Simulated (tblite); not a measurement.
# quartet SnH2ClO2 at GFN1-xTB

We compute energy and gradient of quartet SnH2ClO2. 

Program for the calculation: tblite 0.8.0.

15 further runs of the same task are left out: 15 set aside as unsound or not needed.

## 1. The system as given

SnH2ClO2 has 6 atoms, charge 0, and is taken as a quartet. As SMILES of the parent species, `[OH][Sn]([OH])[Cl]`. Geometry: relaxed at PBE0-D4/def2-TZVP. This is one conformer, not always the lowest. That shape belongs to the parent species and isn't relaxed for this state.

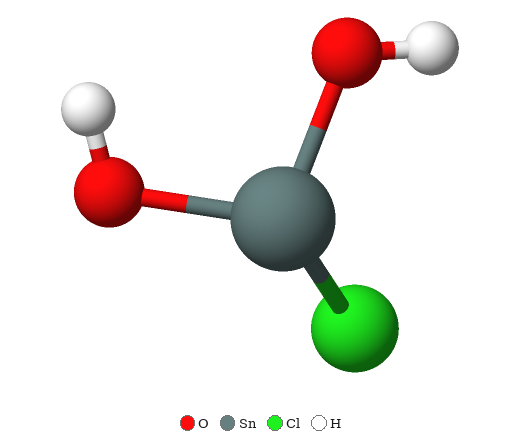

The structure, seen from a chosen angle (oxygen red, tin teal, chlorine green, hydrogen white).

## 2. Energy and gradient at GFN1-xTB

File script.py:

```python
import json
import numpy as np
from tblite.interface import Calculator
from tblite.interface import symbols_to_numbers

geometry = """
O     -0.447400     1.400500    -0.158300
Sn     0.371800    -0.318200    -0.659700
O      1.256500    -0.847900     1.007700
Cl    -1.328200    -1.877100    -1.106600
H     -1.182700     1.666400    -0.718500
H      1.372100    -0.087800     1.589200
"""
lines = [l.split() for l in geometry.strip().splitlines()]
symbols = [l[0] for l in lines]
numbers = np.array(symbols_to_numbers(symbols))
positions = np.array([l[1:4] for l in lines], float) / 0.529177210903

xtb = Calculator("GFN1-xTB", numbers, positions, charge=0, uhf=3)
xtb.set("verbosity", 0)
xtb.set("accuracy", 0.1)
result = xtb.singlepoint()

print(f"total energy: {result.get('energy') * 627.5095:.8f} kcal/mol")
eps = np.atleast_2d(result.get("orbital-energies")) * 27.211386
occ = np.atleast_2d(result.get("orbital-occupations"))
filled = occ.sum(axis=0) if eps.shape[0] == 1 else occ[0]
homo = np.nonzero(filled > 0.5)[0].max()
print(f"HOMO {eps[0, homo]:.4f} eV")
if homo + 1 < eps.shape[1]:
    print(f"LUMO {eps[0, homo + 1]:.4f} eV, gap {eps[0, homo + 1] - eps[0, homo]:.4f} eV")
mu = result.get("dipole") * 2.541746
print(f"Dipole moment: {np.linalg.norm(mu):.4f} D, components " + " ".join(f"{c:.4f}" for c in mu))
q = result.get("charges")
g = result.get("gradient")
print("atom     charge      dE/dx        dE/dy        dE/dz   (Eh/bohr)")
for i, s in enumerate(symbols):
    print(f"{s:<2}{i + 1:<3} {q[i]:9.4f} {g[i, 0]:12.7f} {g[i, 1]:12.7f} {g[i, 2]:12.7f}")
print(f"gradient norm {np.linalg.norm(g):.6f} Eh/bohr")
out = {k: np.asarray(result.get(k)).tolist() for k in ("energy", "gradient", "charges", "dipole", "orbital-energies", "orbital-occupations")}
out.update(symbols=symbols, positions=(positions * 0.529177210903).tolist())
json.dump(out, open("results.json", "w"))
```

Started as:

```sh
$ python script.py
```

The log of the run:

```text
total energy: -10609.76623997 kcal/mol
HOMO -4.0990 eV
LUMO -3.8729 eV, gap 0.2261 eV
Dipole moment: 2.4006 D, components -2.1993 -0.2969 -0.9153
atom     charge      dE/dx        dE/dy        dE/dz   (Eh/bohr)
O 1     -0.4844    0.0083690   -0.0454317   -0.0377719
Sn2      0.2757   -0.0301583   -0.0010994    0.0753777
O 3     -0.5172   -0.0072115    0.0036225   -0.0462930
Cl4      0.1882    0.0274606    0.0367881   -0.0002770
H 5      0.2154    0.0019155    0.0019159    0.0080169
H 6      0.3222   -0.0003751    0.0042046    0.0009472
gradient norm 0.120662 Eh/bohr
```

Wall time 0.23 s (1 thread of Intel Xeon at 2.70GHz, shared host).

## 3. Outcome

At GFN1-xTB:

```
                             quantity         value
                         total energy  -16.90774 Eh
                        dipole moment        2.40 D
HOMO energy (as the program lists it)      -4.10 eV
LUMO energy (as the program lists it)      -3.87 eV
             largest force on an atom    4.175 eV/Å
```
